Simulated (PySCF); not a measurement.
## Run report: Si$_{5}$H$_{12}$O$_{4}$, geometry relaxation

The run: geometry relaxation of Si$_{5}$H$_{12}$O$_{4}$, SMILES [SiH3]O[Si](O[SiH3])(O[SiH3])O[SiH3]. Method and program: PBE0-D3(BJ)/def2-SVP geometry optimisation, gas phase (PySCF 2.14.0).

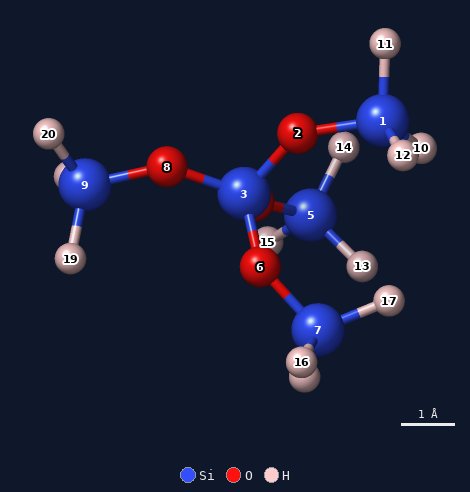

*The structure as given in the input (ball-and-stick view, seen at a tilt; atoms are numbered from 1 in the order of the input).*

Bond lengths as drawn: H–Si 1.43 to 1.48 Å and O–Si 1.59 to 1.65 Å.

The input
```
{"job": {"xc": "PBE0", "basis": "def2-SVP", "d3": "d3bj", "grid": 2, "kind": "geom", "shake": 0.01}, "charge": 0, "multiplicity": 1}
Si     1.384336     0.306458     2.535741
O      0.509385     1.007450     1.330092
Si    -0.286440     0.592412    -0.016326
O      0.808349     0.127238    -1.146310
Si     2.021203    -0.879774    -1.412433
O     -1.307517    -0.593994     0.291413
Si    -1.354784    -2.182384     0.637796
O     -1.050328     1.891830    -0.507771
Si    -1.910294     2.466107    -1.746870
H      2.250337    -0.703817     1.999410
H      2.082271     1.474090     3.079577
H      0.430380    -0.257978     3.492983
H      1.750650    -2.154014    -0.759973
H      3.216148    -0.245212    -0.855336
H      2.028546    -0.983853    -2.859201
H     -2.699351    -2.302348     1.222632
H     -0.297152    -2.518349     1.581249
H     -1.213596    -2.920604    -0.606711
H     -3.034544     1.558695    -2.044972
H     -2.349782     3.771716    -1.253840
H     -1.040067     2.551660    -2.937670
```

The first line tells a small driver script what to run in PySCF; the rest is the geometry in Å.

Run as:
```bash
OMP_NUM_THREADS=1 python <driver script> task.json out
```

Log
```
step   0  E = -1754.26257672  max force = 0.039190
step   1  E = -1754.28260593  max force = 0.011986
step   2  E = -1754.28469091  max force = 0.003614
step   3  E = -1754.28475910  max force = 0.001401
step   4  E = -1754.28478770  max force = 0.000643
step   5  E = -1754.28480304  max force = 0.001261
step   6  E = -1754.28483281  max force = 0.001739
step   7  E = -1754.28486737  max force = 0.001932
step   8  E = -1754.28490573  max force = 0.001365
step   9  E = -1754.28492659  max force = 0.000837
step  10  E = -1754.28495825  max force = 0.001472
step  11  E = -1754.28500838  max force = 0.002335
step  12  E = -1754.28505482  max force = 0.002520
step  13  E = -1754.28509217  max force = 0.001335
step  14  E = -1754.28512182  max force = 0.000684
step  15  E = -1754.28514193  max force = 0.001191
step  16  E = -1754.28517444  max force = 0.001881
step  17  E = -1754.28520450  max force = 0.001996
step  18  E = -1754.28522751  max force = 0.001244
step  19  E = -1754.28524728  max force = 0.000558
step  20  E = -1754.28527198  max force = 0.001205
step  21  E = -1754.28532736  max force = 0.002238
step  22  E = -1754.28537740  max force = 0.002119
step  23  E = -1754.28541616  max force = 0.000886
step  24  E = -1754.28543349  max force = 0.000454
step  25  E = -1754.28545580  max force = 0.001138
step  26  E = -1754.28548380  max force = 0.001521
step  27  E = -1754.28553759  max force = 0.001150
step  28  E = -1754.28563355  max force = 0.000579
step  29  E = -1754.28564636  max force = 0.000469
step  30  E = -1754.28570351  max force = 0.000969
step  31  E = -1754.28578572  max force = 0.001886
step  32  E = -1754.28582229  max force = 0.003280
step  33  E = -1754.28596626  max force = 0.002232
step  34  E = -1754.28611825  max force = 0.000617
step  35  E = -1754.28618403  max force = 0.000644
step  36  E = -1754.28623285  max force = 0.000775
step  37  E = -1754.28629800  max force = 0.000834
step  38  E = -1754.28641686  max force = 0.000868
step  39  E = -1754.28650589  max force = 0.000736
step  40  E = -1754.28654392  max force = 0.000512
step  41  E = -1754.28659066  max force = 0.000485
step  42  E = -1754.28665089  max force = 0.000691
step  43  E = -1754.28668783  max force = 0.000644
step  44  E = -1754.28669744  max force = 0.000283
optimisation converged
```

Trajectory as extended XYZ (Å, eV, eV/Å), 5 of the 45 frames kept, from step=0 to step=44
```
21
Properties=species:S:1:pos:R:3:forces:R:3 step=0 energy=-47735.91615
Si    1.3843    0.3065    2.5357   -0.7255   1.1896   0.1634
O     0.5094    1.0074    1.3301    0.0344   0.0379  -0.0301
Si   -0.2864    0.5924   -0.0163    1.5313   0.2503   0.0245
O     0.8084    0.1272   -1.1463   -2.0152   1.2698   0.5020
Si    2.0212   -0.8798   -1.4124    0.8905  -0.2760  -0.3245
O    -1.3075   -0.5940    0.2914   -0.5852   0.1850  -0.1664
Si   -1.3548   -2.1824    0.6378   -0.8415  -0.1584   0.1933
O    -1.0503    1.8918   -0.5078    0.1019   0.3072   0.6160
Si   -1.9103    2.4661   -1.7469   -0.4700   0.4344  -0.8103
H     2.2503   -0.7038    1.9994    0.8151  -0.8735  -0.3294
H     2.0823    1.4741    3.0796    0.5417   0.0571   0.5066
H     0.4304   -0.2580    3.4930   -0.1559  -0.3566   0.5041
H     1.7507   -2.1540   -0.7600    0.0216  -0.7805   0.2847
H     3.2161   -0.2452   -0.8553    0.7159  -0.0329   0.1050
H     2.0286   -0.9839   -2.8592    0.4358  -0.3926  -0.7970
H    -2.6993   -2.3024    1.2226   -0.2594  -0.5473   0.2386
H    -0.2972   -2.5183    1.5813    0.5128  -0.2967   0.4736
H    -1.2136   -2.9206   -0.6067    0.0895  -0.5945  -0.5295
H    -3.0345    1.5587   -2.0450   -0.3562  -0.1200  -0.1101
H    -2.3498    3.7717   -1.2538   -0.3571   0.5400  -0.1996
H    -1.0401    2.5517   -2.9377    0.0756   0.1576  -0.3149
21
Properties=species:S:1:pos:R:3:forces:R:3 step=11 energy=-47736.52655
Si    1.5366    0.4308    2.5866   -0.0039  -0.0436   0.0122
O     0.6203    0.8976    1.2888   -0.0167   0.0183  -0.0338
Si   -0.3250    0.5255    0.0108    0.1015   0.0655  -0.0695
O     0.6092    0.0181   -1.2428   -0.0773   0.0270   0.0511
Si    1.9317   -0.9074   -1.6213    0.0633  -0.0553  -0.0061
O    -1.3802   -0.6543    0.4187   -0.0576  -0.1201   0.0410
Si   -1.5281   -2.2685    0.7846    0.0169   0.0837  -0.0256
O    -1.1425    1.8529   -0.4494   -0.0089  -0.0268   0.0470
Si   -1.8611    2.5951   -1.7503    0.0098  -0.0075  -0.0302
H     2.4885   -0.6443    2.1673   -0.0013   0.0167   0.0023
H     2.2987    1.6100    3.0812    0.0025   0.0024  -0.0067
H     0.6631   -0.0966    3.6761   -0.0049   0.0059  -0.0082
H     1.8385   -2.2363   -0.9395   -0.0113   0.0139  -0.0008
H     3.1873   -0.2314   -1.1794   -0.0088   0.0105  -0.0033
H     1.9589   -1.1090   -3.0963   -0.0021   0.0100   0.0056
H    -2.8885   -2.5008    1.3412   -0.0014  -0.0038   0.0015
H    -0.4963   -2.6530    1.7961    0.0009  -0.0014   0.0008
H    -1.3339   -3.0930   -0.4445   -0.0019  -0.0028   0.0028
H    -2.6359    1.6039   -2.5550   -0.0023  -0.0018   0.0114
H    -2.7797    3.6443   -1.2288    0.0020   0.0027  -0.0012
H    -0.8238    3.2217   -2.6208    0.0015   0.0065   0.0097
21
Properties=species:S:1:pos:R:3:forces:R:3 step=22 energy=-47736.53659
Si    1.3943    0.3409    2.6120    0.0190  -0.0223   0.0248
O     0.6088    0.8886    1.2563   -0.0029  -0.0066  -0.0102
Si   -0.4201    0.4629    0.0582    0.0533   0.1080  -0.1080
O     0.4393    0.0513   -1.2819   -0.0696   0.0236   0.0586
Si    1.8692   -0.6431   -1.7586    0.0663  -0.0328  -0.0175
O    -1.3378   -0.7994    0.5372   -0.0490  -0.1090   0.0496
Si   -1.3637   -2.4395    0.8043    0.0013   0.0747  -0.0227
O    -1.3746    1.7278   -0.3197    0.0174  -0.0552   0.0122
Si   -1.7907    2.6050   -1.6726   -0.0144   0.0260   0.0027
H     2.3823   -0.7137    2.2277   -0.0080   0.0089   0.0014
H     2.1079    1.4881    3.2359   -0.0030   0.0048  -0.0008
H     0.4196   -0.2402    3.5821   -0.0043   0.0039  -0.0020
H     1.9952   -2.0075   -1.1590   -0.0066   0.0065   0.0018
H     3.0291    0.1865   -1.3174   -0.0077   0.0036   0.0042
H     1.8636   -0.7503   -3.2434   -0.0072   0.0012   0.0044
H    -2.6454   -2.7856    1.4759   -0.0027  -0.0029   0.0032
H    -0.2150   -2.8205    1.6820    0.0007  -0.0085  -0.0012
H    -1.2538   -3.1716   -0.4914    0.0044  -0.0070   0.0018
H    -2.3895    1.7132   -2.7086    0.0072  -0.0052  -0.0024
H    -2.7916    3.6260   -1.2568    0.0036  -0.0043   0.0045
H    -0.5895    3.2860   -2.2390    0.0021  -0.0076  -0.0044
21
Properties=species:S:1:pos:R:3:forces:R:3 step=33 energy=-47736.55262
Si    1.0734    0.3303    2.8926    0.0398   0.0290  -0.0537
O     0.7866    0.6466    1.2834    0.0616  -0.0483   0.0890
Si   -0.2832    0.3219    0.0894    0.0231   0.1148   0.0940
O     0.5417   -0.1180   -1.2549   -0.0135  -0.0299  -0.0911
Si    2.0737   -0.4760   -1.7963   -0.0168   0.0687  -0.0229
O    -1.2768   -0.8910    0.5510   -0.0251  -0.0110   0.0503
Si   -1.5180   -2.5313    0.4393   -0.0357   0.0071  -0.0365
O    -1.1581    1.6646   -0.2223   -0.0151  -0.0711  -0.0652
Si   -1.5569    2.5755   -1.5579   -0.0356   0.0700   0.0283
H     1.5086   -1.0881    3.0607   -0.0276  -0.0123   0.0051
H     2.1669    1.2327    3.3493   -0.0144   0.0025  -0.0077
H    -0.1552    0.5762    3.7005   -0.0177  -0.0103   0.0179
H     2.7442   -1.4177   -0.8527    0.0143  -0.0128   0.0065
H     2.8799    0.7734   -1.9168    0.0140  -0.0089   0.0204
H     1.9451   -1.1093   -3.1377   -0.0016  -0.0208   0.0084
H    -2.8303   -2.8485    1.0665    0.0061  -0.0011   0.0046
H    -0.4296   -3.2571    1.1582    0.0154  -0.0014   0.0107
H    -1.5256   -2.9544   -0.9916    0.0014  -0.0099  -0.0048
H    -2.3372    1.7510   -2.5262    0.0246   0.0013  -0.0359
H    -2.3909    3.7232   -1.1037    0.0020  -0.0272   0.0232
H    -0.3206    3.1013   -2.2075    0.0007  -0.0283  -0.0405
21
Properties=species:S:1:pos:R:3:forces:R:3 step=44 energy=-47736.57251
Si    1.0435    0.4797    2.9767    0.0013  -0.0098   0.0146
O     0.8409    0.6385    1.3318    0.0024   0.0067  -0.0098
Si   -0.2177    0.2552    0.1456    0.0114  -0.0024  -0.0016
O     0.6179   -0.2365   -1.1800   -0.0009   0.0075  -0.0026
Si    2.2008   -0.4932   -1.6346   -0.0042  -0.0003   0.0058
O    -1.1882   -0.9586    0.6607    0.0016  -0.0101   0.0004
Si   -1.6270   -2.4985    0.2041   -0.0020   0.0086   0.0062
O    -1.1180    1.5585   -0.2448   -0.0068  -0.0036  -0.0080
Si   -1.5650    2.4372   -1.5858    0.0022  -0.0007   0.0064
H     1.1549   -0.9635    3.3425   -0.0022   0.0012  -0.0012
H     2.3020    1.1848    3.3453   -0.0021   0.0015  -0.0015
H    -0.1083    1.0862    3.7056   -0.0009   0.0003  -0.0009
H     2.8488   -1.4744   -0.7147    0.0022   0.0018   0.0005
H     2.9628    0.7891   -1.6074    0.0009  -0.0002   0.0001
H     2.1863   -1.0404   -3.0192   -0.0009   0.0006   0.0008
H    -2.4411   -3.0824    1.3052   -0.0005   0.0005  -0.0019
H    -0.4116   -3.3367   -0.0198   -0.0010  -0.0004  -0.0017
H    -2.4329   -2.4569   -1.0511    0.0001  -0.0007  -0.0020
H    -2.4048    1.6016   -2.4938    0.0006   0.0005  -0.0024
H    -2.3503    3.6117   -1.1172   -0.0006  -0.0006   0.0005
H    -0.3553    2.9039   -2.3255   -0.0006  -0.0002  -0.0019
```

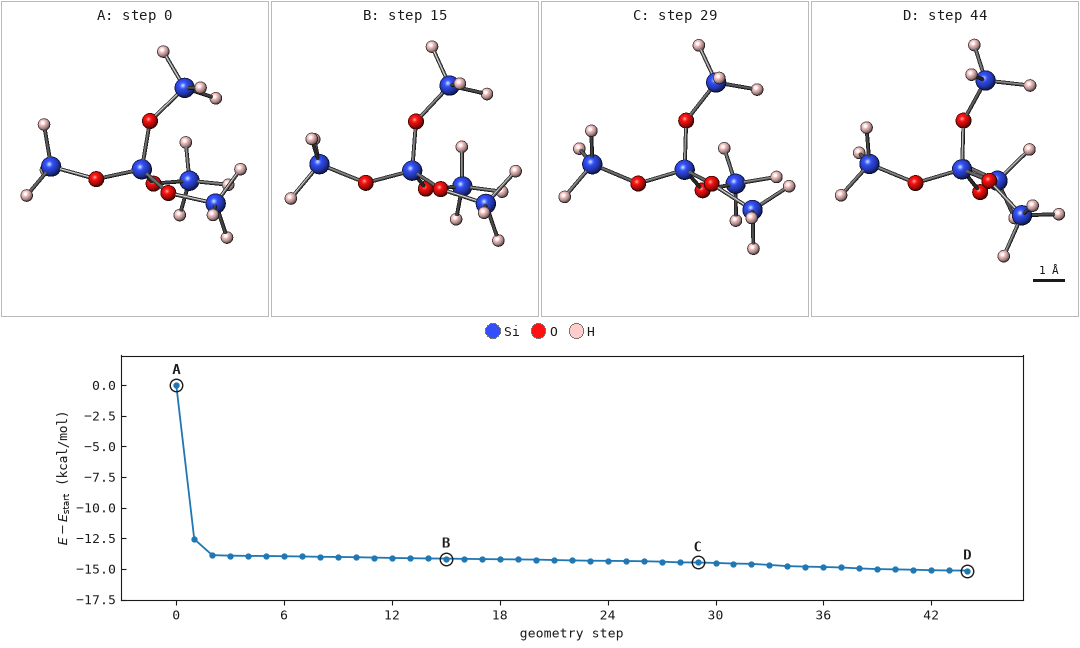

*Frames of the relaxation (ball-and-stick view, seen at a tilt) above the curves, on which the letters mark them (steps are counted from 0).*

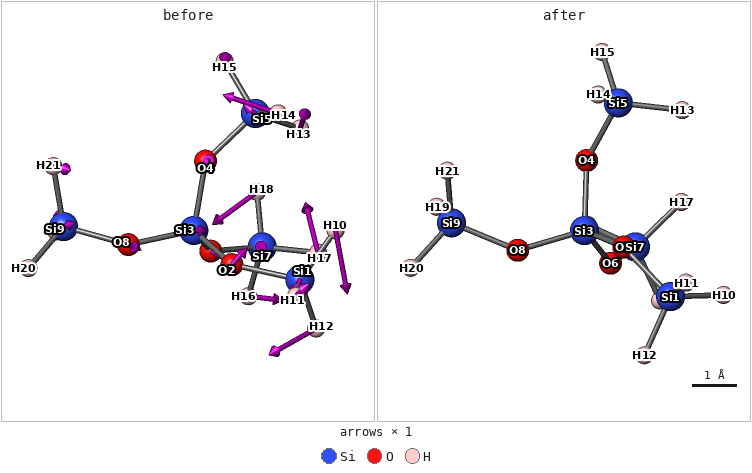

*Before (left) and after (right) the relaxation, at one scale (ball-and-stick view, seen at a tilt). The pink arrows give the displacements, at true length.*

H12 moves most after the best rigid fit: 1.64 Å. Largest moves by element: H 1.64 Å, O 0.62 Å, Si 0.49 Å. Among the contacts that change: O4–Si5 1.599 → 1.667 Å, Si1–H10 1.435 → 1.493 Å, O8–Si9 1.614 → 1.664 Å, Si3–O8 1.585 → 1.631 Å. Among the angles that change: O6–Si7–H16 101.0° → 107.7°, O4–Si5–H15 102.4° → 107.5°, O8–Si9–H20 102.6° → 107.7°. The energy falls by 15.1 kcal/mol in 44 geometry steps. Largest force component: 2 eV/Å at the start, 0.015 eV/Å at the end. (Atoms are counted from 1 in the order of the input.)

Key numbers

```tsv
quantity	value
outcome	converged
total energy	−1754.286697 hartree
dipole moment	0.70 D
point group	C1
hardware	1 CPU thread, shared host
wall time	26 min
peak memory	1.3 GiB
```

Hardware: one thread of Arm Neoverse V1. The machine was shared with other jobs.
